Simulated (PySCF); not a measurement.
## Geometry relaxation of ZnH₂O (charge +2)

ZnH₂O, charge +2, computed with PBE0-D3(BJ)/def2-TZVPD geometry optimisation, gas phase (PySCF 2.14.0).

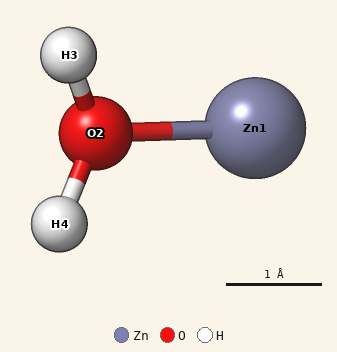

Fig. 1: The structure as given in the input (ball-and-stick view, seen at a tilt; atoms are numbered from 1 in the order of the input). Sticks mark near contacts.

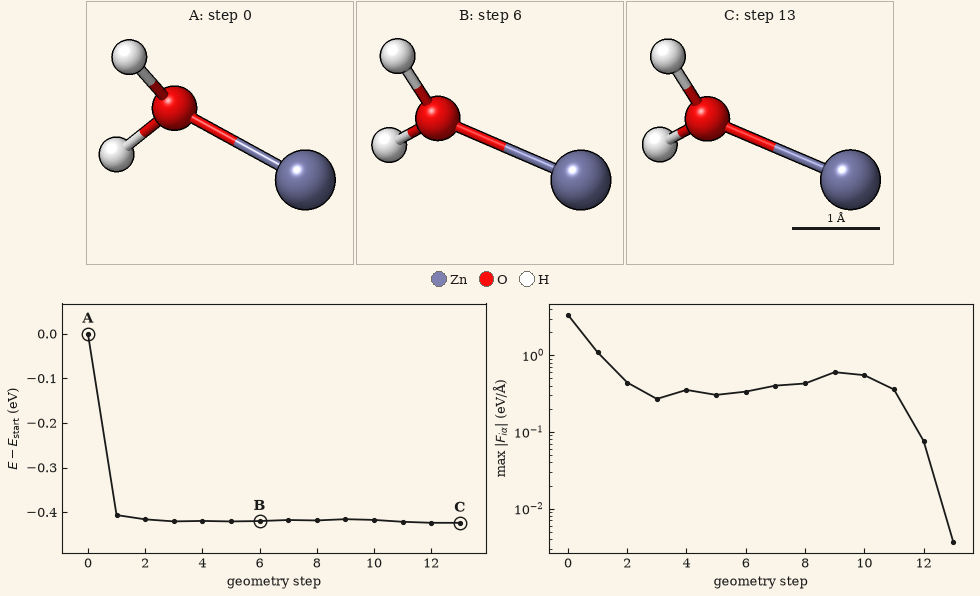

Fig. 2: Frames of the relaxation (ball-and-stick view, seen at a tilt) above the curves, on which the letters mark them (steps are counted from 0).

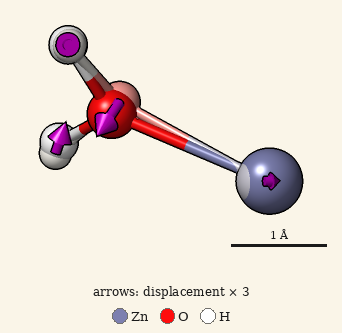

Fig. 3: Start (faint) and end (solid) with the displacements as pink arrows, magnified 3 times (ball-and-stick view, seen at a tilt). The two geometries are laid on each other by the best rigid fit. The atom that moves furthest after the best rigid fit is O2 (0.18 Å). By element the largest moves are O 0.18 Å, H 0.13 Å, Zn 0.07 Å. Distances before and after: O2–H4 1.100 → 0.980 Å, O2–H3 1.056 → 0.980 Å, Zn1–O2 1.833 → 1.865 Å. Among the angles that change: Zn1–O2–H3 116.9° → 125.3°, Zn1–O2–H4 119.2° → 125.3°, H3–O2–H4 112.4° → 109.3°. The energy falls by 0.424 eV in 13 geometry steps. The largest force component goes from 3.4 to 0.0037 eV/Å. (Atoms are counted from 1 in the order of the input.)

The input that produced these results follows, with the program's output.

**The input**
```
{"job": {"xc": "PBE0", "basis": "def2-TZVPD", "d3": "d3bj", "grid": 2, "kind": "geom", "shake": 0.01}, "charge": 2, "multiplicity": 1, "parts": [{"atoms": "0-0", "charge": 2, "multiplicity": 1}, {"atoms": "1-3", "charge": 0, "multiplicity": 1}]}
Zn     0.186952    -0.100169    -0.115133
O      1.849617    -0.836868    -0.343564
H      2.196385    -1.480848     0.418575
H      2.655212    -0.221387    -0.771069
```

The first line tells a small driver script what to run in PySCF; the rest is the geometry in Å.

Launched with:
```bash
OMP_NUM_THREADS=1 python <driver script> task.json out
```

**The program's output**
```
step   0  E = -1854.67634906  max force = 0.065206
step   1  E = -1854.69128743  max force = 0.021189
step   2  E = -1854.69164109  max force = 0.008559
step   3  E = -1854.69181058  max force = 0.005231
step   4  E = -1854.69177246  max force = 0.006851
step   5  E = -1854.69181363  max force = 0.005900
step   6  E = -1854.69178223  max force = 0.006511
step   7  E = -1854.69169566  max force = 0.007791
step   8  E = -1854.69173211  max force = 0.008308
step   9  E = -1854.69162796  max force = 0.011668
step  10  E = -1854.69168814  max force = 0.010668
step  11  E = -1854.69184192  max force = 0.006949
step  12  E = -1854.69192559  max force = 0.001484
step  13  E = -1854.69192873  max force = 0.000072
optimisation converged
```

**Trajectory as extended XYZ (Å, eV, eV/Å), 14 frames, from step=0 to step=13**
```
4
Properties=species:S:1:pos:R:3:forces:R:3 step=0 energy=-50468.31408
Zn    0.1870   -0.1002   -0.1151   -0.7025   0.2634  -0.0172
O     1.8496   -0.8369   -0.3436    3.3531   0.3948   0.5381
H     2.1964   -1.4808    0.4186   -0.3372   1.6509  -2.0952
H     2.6552   -0.2214   -0.7711   -2.3133  -2.3090   1.5743
4
Properties=species:S:1:pos:R:3:forces:R:3 step=1 energy=-50468.72057
Zn    0.1582   -0.0812   -0.1140   -0.0074   0.0046  -0.0197
O     1.8996   -0.7489   -0.2466   -1.0896  -0.2246   0.5174
H     2.2363   -1.4781    0.3102    0.2511  -0.0562  -0.0423
H     2.5941   -0.3311   -0.7607    0.8458   0.2762  -0.4555
4
Properties=species:S:1:pos:R:3:forces:R:3 step=2 energy=-50468.73019
Zn    0.1385   -0.0837   -0.1183    0.1032  -0.0355  -0.0089
O     1.8947   -0.7268   -0.2145    0.3502   0.1303  -0.2180
H     2.2401   -1.4930    0.3019   -0.0132   0.2388  -0.1951
H     2.6149   -0.3358   -0.7804   -0.4401  -0.3337   0.4220
4
Properties=species:S:1:pos:R:3:forces:R:3 step=3 energy=-50468.73481
Zn    0.1381   -0.0815   -0.1183    0.0929  -0.0331  -0.0092
O     1.8913   -0.7292   -0.2200    0.2522  -0.0168  -0.0493
H     2.2460   -1.4887    0.3001   -0.0761   0.2203  -0.1643
H     2.6128   -0.3399   -0.7731   -0.2690  -0.1704   0.2227
4
Properties=species:S:1:pos:R:3:forces:R:3 step=4 energy=-50468.73377
Zn    0.1341   -0.0850   -0.1249    0.0949  -0.0303  -0.0018
O     1.8973   -0.7075   -0.1949    0.3523  -0.1720  -0.0402
H     2.2470   -1.4964    0.2889   -0.1614   0.3114  -0.1731
H     2.6098   -0.3504   -0.7803   -0.2858  -0.1090   0.2152
4
Properties=species:S:1:pos:R:3:forces:R:3 step=5 energy=-50468.73489
Zn    0.1377   -0.0798   -0.1176    0.0838  -0.0317  -0.0091
O     1.8876   -0.7326   -0.2253    0.3034  -0.0928   0.0130
H     2.2497   -1.4862    0.3006   -0.1341   0.2454  -0.1736
H     2.6132   -0.3407   -0.7689   -0.2531  -0.1209   0.1696
4
Properties=species:S:1:pos:R:3:forces:R:3 step=6 energy=-50468.73403
Zn    0.1375   -0.0809   -0.1182    0.0850  -0.0281  -0.0100
O     1.8900   -0.7275   -0.2200    0.3348  -0.1220   0.0087
H     2.2472   -1.4895    0.2999   -0.1342   0.3030  -0.2136
H     2.6135   -0.3413   -0.7729   -0.2856  -0.1529   0.2149
4
Properties=species:S:1:pos:R:3:forces:R:3 step=7 energy=-50468.73168
Zn    0.1332   -0.0844   -0.1238    0.1247  -0.0418  -0.0050
O     1.8962   -0.7131   -0.2015    0.3897  -0.1793  -0.0276
H     2.2472   -1.4969    0.2945   -0.1707   0.4007  -0.2522
H     2.6117   -0.3449   -0.7803   -0.3437  -0.1796   0.2848
4
Properties=species:S:1:pos:R:3:forces:R:3 step=8 energy=-50468.73267
Zn    0.1400   -0.0764   -0.1137    0.0662  -0.0128  -0.0145
O     1.8905   -0.7230   -0.2172    0.4272  -0.1827   0.0095
H     2.2421   -1.4934    0.2974   -0.1495   0.3635  -0.2505
H     2.6157   -0.3465   -0.7776   -0.3439  -0.1679   0.2555
4
Properties=species:S:1:pos:R:3:forces:R:3 step=9 energy=-50468.72984
Zn    0.1497   -0.0572   -0.0987    0.0065   0.0313  -0.0236
O     1.8933   -0.7076   -0.2048    0.6000  -0.3438  -0.0076
H     2.2260   -1.5053    0.2838   -0.1761   0.4406  -0.2628
H     2.6193   -0.3691   -0.7915   -0.4304  -0.1281   0.2940
4
Properties=species:S:1:pos:R:3:forces:R:3 step=10 energy=-50468.73147
Zn    0.1459   -0.0737   -0.1076   -0.0277   0.0427  -0.0217
O     1.8933   -0.7090   -0.2069    0.5486  -0.2895  -0.0046
H     2.2307   -1.4979    0.2893   -0.1371   0.3826  -0.2434
H     2.6182   -0.3586   -0.7859   -0.3838  -0.1358   0.2698
4
Properties=species:S:1:pos:R:3:forces:R:3 step=11 energy=-50468.73566
Zn    0.1208   -0.1338   -0.1476    0.0133   0.0047  -0.0096
O     1.8919   -0.7156   -0.2119    0.3573  -0.1470   0.0212
H     2.2632   -1.4687    0.3074   -0.1344   0.2237  -0.1491
H     2.6122   -0.3212   -0.7591   -0.2362  -0.0815   0.1375
4
Properties=species:S:1:pos:R:3:forces:R:3 step=12 energy=-50468.73793
Zn    0.0945   -0.2325   -0.2069    0.0174  -0.0023   0.0004
O     1.9011   -0.7026   -0.1981   -0.0763   0.0090   0.0014
H     2.2927   -1.4307    0.3275    0.0237  -0.0205   0.0152
H     2.5999   -0.2734   -0.7338    0.0352   0.0138  -0.0169
4
Properties=species:S:1:pos:R:3:forces:R:3 step=13 energy=-50468.73802
Zn    0.0977   -0.2217   -0.2004   -0.0032   0.0008  -0.0001
O     1.8985   -0.7077   -0.2034    0.0037   0.0015  -0.0017
H     2.2909   -1.4330    0.3269    0.0004  -0.0026   0.0019
H     2.6011   -0.2769   -0.7344   -0.0009   0.0002  -0.0002
```

**Results in brief**

- outcome: converged
- total energy: −1854.691929 hartree
- point group: C2v
- hardware: 1 CPU thread, shared host
- wall time: 26 s
- peak memory: 0.42 GiB

Hardware used: one thread of AMD EPYC 9R45. The machine was shared with other jobs.
